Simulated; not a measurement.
# Calculations on InNH₄O

**1. Relaxation**

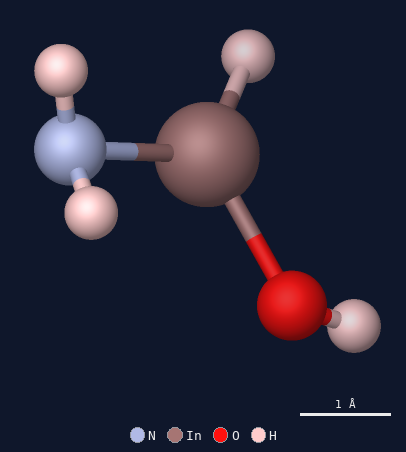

This is the input geometry for a relaxation of InNH₄O. A ball-and-stick model, seen from a free direction.

The run was meant to prepare an end point of a later path (torsion) calculation, from a guessed geometry; whether the relaxed structure still is that end point isn't judged here.

All numbers below come from RKS PBE-D4/def2-SVP.

Input
```yaml
crystal:
  periodic: [false, false, false]
  atoms:
    - { symbol: "N", position_ang: [-0.90874, 0.87451, -0.98176] }
    - { symbol: In, position_ang: [0.08594, 0.12787, 0.62998] }
    - { symbol: O, position_ang: [1.43701, -1.13459, 0.02424] }
    - { symbol: H, position_ang: [-0.72058, 0.21384, -1.73268] }
    - { symbol: H, position_ang: [-1.91678, 0.92973, -0.87446] }
    - { symbol: H, position_ang: [-0.03118, 0.50124, 2.28717] }
    - { symbol: H, position_ang: [2.05434, -1.5126, 0.64751] }
basis:
  gaussian: { orbitals: def2-SVP }
hamiltonian:
  xc: pbe
  dispersion: d4
relax:
  f_tol: 0.015
  max_steps: 40
```

Run as
```bash
dft run input.yaml --threads 1 --pin off --max-ram 2048MiB --backend cpu --events-out ev --progress --plain --runs-dir out
```

Question: Where does the relaxation end?

Answer: H5 moves most after the best rigid fit: 0.15 Å. By element the largest moves are H 0.15 Å, O 0.12 Å, N 0.08 Å, In 0.08 Å. Some distances before and after: In2–O3 1.946 → 2.030 Å, In2–H6 1.703 → 1.726 Å, O3–H7 0.955 → 0.976 Å, N1–In2 2.036 → 2.045 Å. Bond angles that change, for instance: In2–N1–H4 104.8° → 114.7°, In2–O3–H7 120.2° → 110.4°, O3–In2–H6 119.5° → 124.0°. The energy falls by 0.143 eV in 4 accepted moves (5 points after the start). Largest force component: 1.4 eV/Å at the start, 0.0073 eV/Å at the end. The line search rejected the trial step at point 4 of the run, counted from 0.

Final geometry:

```xyz
7

N    -0.9071    0.7912   -0.9759
In    0.0785    0.0588    0.6597
O     1.5369   -1.1730   -0.0308
H    -0.8313    0.2100   -1.8182
H    -1.8860    1.0713   -0.8545
H    -0.0863    0.5264    2.3133
H     2.0952   -1.4848    0.7063
```

The end point in the same view:

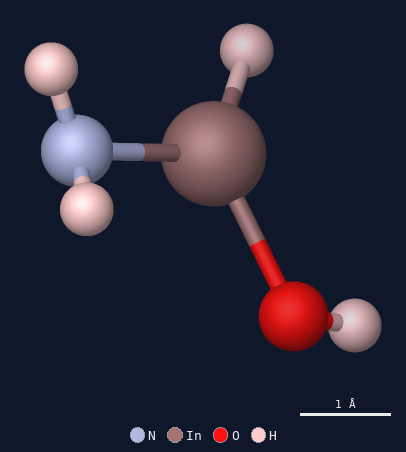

**2. Relaxation**

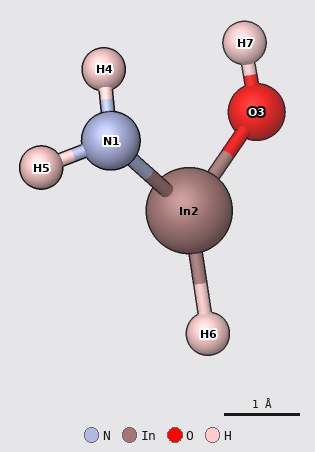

This is the input geometry for a relaxation of InNH4O. A ball-and-stick model, seen from a free direction.

The run was meant to prepare an end point of a later path (torsion) calculation, from a guessed geometry; whether the relaxed structure still is that end point isn't judged here.

Computed with an electronic-structure code, RKS PBE-D4/def2-SVP.

Input file:
```yaml
crystal:
  periodic: [false, false, false]
  atoms:
    - { symbol: "N", position_ang: [-0.90874, 0.87451, -0.98176] }
    - { symbol: In, position_ang: [0.08594, 0.12787, 0.62998] }
    - { symbol: O, position_ang: [1.43701, -1.13459, 0.02424] }
    - { symbol: H, position_ang: [-0.72058, 0.21384, -1.73268] }
    - { symbol: H, position_ang: [-1.91678, 0.92973, -0.87446] }
    - { symbol: H, position_ang: [-0.03118, 0.50124, 2.28717] }
    - { symbol: H, position_ang: [1.48609, -1.37928, -0.89781] }
basis:
  gaussian: { orbitals: def2-SVP }
hamiltonian:
  xc: pbe
  dispersion: d4
relax:
  f_tol: 0.015
  max_steps: 40
output:
  orbitals: {}
```

Run as
```bash
dft run input.yaml --threads 1 --pin off --max-ram 2048MiB --backend cpu --events-out ev --progress --plain --runs-dir out
```

Q: Predict the outcome.

A: Over 7 geometry steps the energy falls by 3.69 kcal/mol. The largest force component goes from 1.3 to 0.0039 eV/Å. The largest move after the best rigid fit is that of H4, 0.27 Å. Largest moves by element: H 0.27 Å, O 0.19 Å, In 0.08 Å, N 0.08 Å. Some distances before and after: In2–O3 1.946 → 2.030 Å, N1–In2 2.036 → 2.058 Å, O3–H7 0.955 → 0.976 Å, In2–H6 1.703 → 1.718 Å. Bond angles that change, for instance: In2–N1–H4 104.8° → 116.1°, In2–O3–H7 120.2° → 110.4°, N1–In2–O3 109.3° → 113.8°. The run took 15 s on 1 thread of Intel(R) Xeon(R) Processor @ 2.70GHz, with other jobs on the host, peak memory 0.15 GiB.

Step by step:

| step | E − E(0), kcal/mol | largest force component, eV/Å |
| --- | --- | --- |
| 0 | 0.00 | 1.2924 |
| 1 | -2.97 | 0.5922 |
| 2 | -3.53 | 0.3472 |
| 3 | -3.56 | 0.1563 |
| 4 | -3.65 | 0.2103 |
| 5 | -3.69 | 0.0625 |
| 6 | -3.69 | 0.0155 |
| 7 | -3.69 | 0.0039 |

The structure at the end:

```xyz
7

N    -0.9355    0.8067   -1.0134
In    0.0736    0.0463    0.6107
O     1.5847   -1.2165    0.1196
H    -0.9625    0.2093   -1.8481
H    -1.8895    1.1393   -0.8310
H    -0.0570    0.4955    2.2641
H     1.6180   -1.3473   -0.8472
```

The end point in the same view:

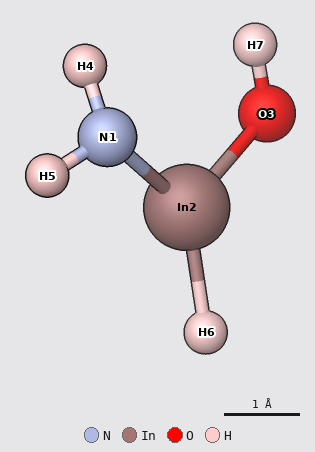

**3. Path**

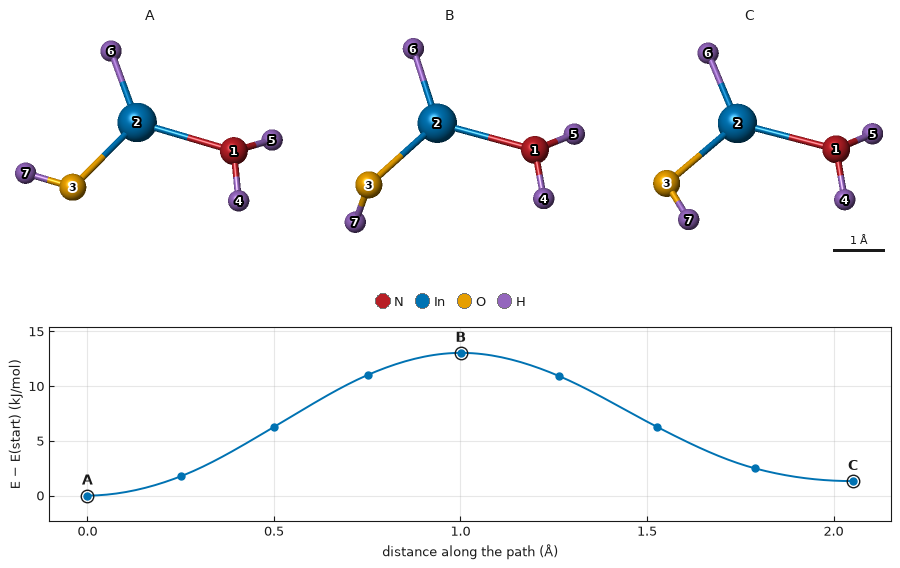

NEB run on InNH$_{4}$O. Images are numbered from 0 (start) to 8 (end). Frames A to C are images 0, 4, 8. A ball-and-stick model, seen at a tilt.

All numbers below come from an electronic-structure code, RKS PBE-D4/def2-SVP. Settings: 7 movable images; climbing image; force threshold 0.03 eV/Å; iteration limit 60; starting path through a guess of the saddle point.

> Read off the barrier and say what moves.

The motion is a rotation about the In2–O3 bond by about 180°. No bond forms or breaks between the ends. Bond angles that change up to the highest image, for instance: N1–In2–O3 106.9° → 111.2°, In2–N1–H4 114.7° → 118.1°. Forward barrier 13.0 kJ/mol, backward barrier 11.7 kJ/mol, with image 4 at the top; the reaction energy is +1.3 kJ/mol. The band is converged.
